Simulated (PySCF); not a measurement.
## Electronic structure of C6H9NOS in real space

```xyz
18

C     3.4348    0.0002    0.7116
C     1.9502   -0.3185    0.7086
O     1.3255    0.4589   -0.2938
C    -0.0093    0.3158   -0.4276
C    -0.7821    0.8814   -1.3870
C    -2.1585    0.5630   -1.2535
C    -2.4256   -0.2459   -0.1966
N    -3.6312   -0.8175    0.1785
S    -0.9703   -0.6388    0.6842
H     3.8680   -0.2355   -0.2563
H     3.9330   -0.5849    1.4789
H     3.5864    1.0572    0.9121
H     1.7825   -1.3863    0.5052
H     1.5039   -0.0849    1.6865
H    -0.3829    1.5056   -2.1640
H    -2.9146    0.9200   -1.9289
H    -4.4400   -0.2903   -0.1177
H    -3.6787   -1.0932    1.1482
```

Geometry: GFN2-xTB.

Computed with PySCF, PBE0/pcSseg-1, SCF density, gas phase, non-relativistic.

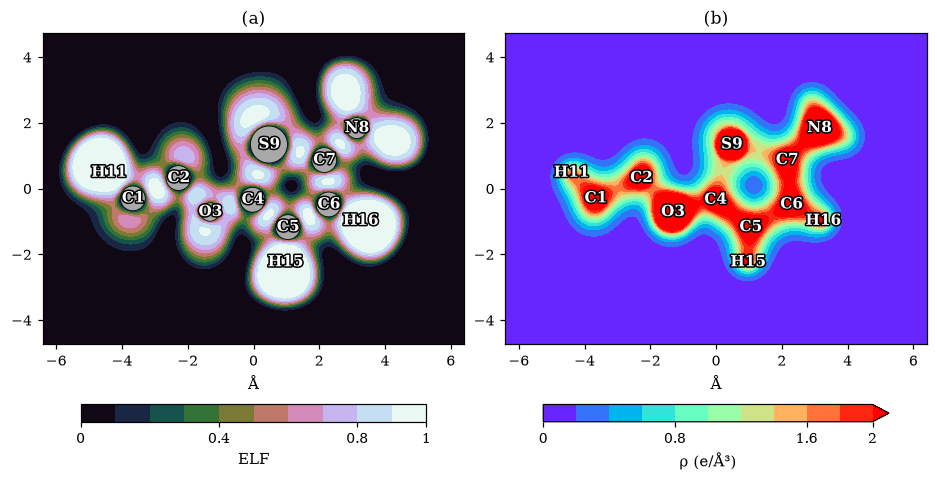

Figure 1. (a) electron localisation function; (b) electron density on the plane of atoms O3, C4 and C5. Grey discs cover the atomic cores in the ELF map.

Interpret the plot.

Answer. Atoms in the plane: C, O, N, S and H. C–O (1.35 Å): the density is about 2.3 e/Å³ at the midpoint, with its minimum of 2 e/Å³ about 0.5 Å from C; the ELF peaks at about 0.90 between the atoms; a shared but strongly polarised pair. C–C (1.36 Å): ρ at the midpoint is about 2.2 e/Å³; the ELF peaks at about 0.90 between the atoms (a covalent bond). C–N (1.39 Å): the density is about 2.2 e/Å³ at the midpoint; the ELF peaks at about 0.90 between the atoms: a covalent bond. C–S (1.75 Å): ρ is about 1.4 e/Å³ halfway; the ELF peaks at about 0.90 between the atoms; a covalent bond. C–O (1.41 Å): ρ at the midpoint is about 2 e/Å³, with its minimum of 1.7 e/Å³ about 0.5 Å from C; the ELF peaks at about 0.90 between the atoms (a shared but strongly polarised pair). The ELF also peaks beside O3 and S9, away from the bonds: lone-pair regions.

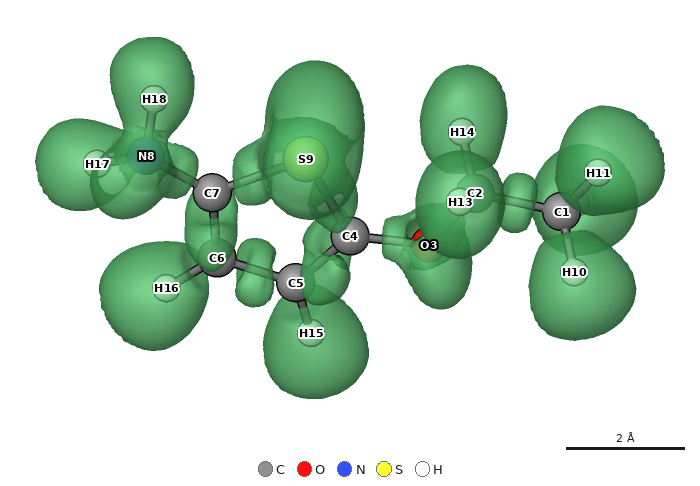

Figure 2. Isosurface of the ELF at 0.75 (green), seen at a tilt. Only the valence region is drawn (cores and ρ < 0.01 e/Å³ removed).

What do the ELF domains correspond to?

Answer. The surface consists of four regions between bonded C–C atoms (shared pairs), seven regions around hydrogen nuclei, one region on O in which the atom's valence shell and bonds are merged, one region on S in which the atom's valence shell and bonds are merged and one joined region spread over several atoms (H, N), in which their bonds and any lone pairs are merged.

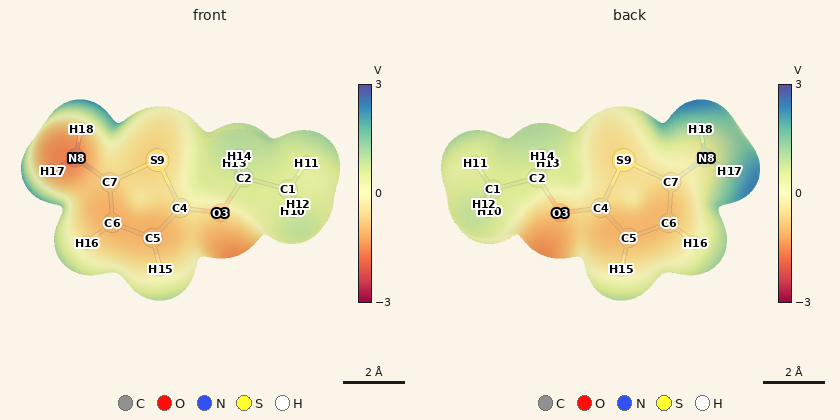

Figure 3. The electrostatic potential painted on the density surface at 0.004 e/bohr³, seen from the front and from behind; red is negative and blue positive.

Where is the surface potential most negative and most positive?

Answer. The most negative region (about −1.6 V, or −37 kcal/mol for a unit charge) lies over N8, the most positive (about +2.4 V, or +55 kcal/mol for a unit charge) over H17 and H18. N8 is a likely acceptor of a hydrogen bond.

How polar is the molecule by this calculation?

Answer. Its dipole moment is 1.84 D.

The PBE0/pcSseg-1 NMR shielding run behind this (18 atoms in its input) took 37 s of wall time on one thread of Intel Xeon 6975P-C, with a peak memory of 0.93 GiB. The host was shared, so the time is rough.
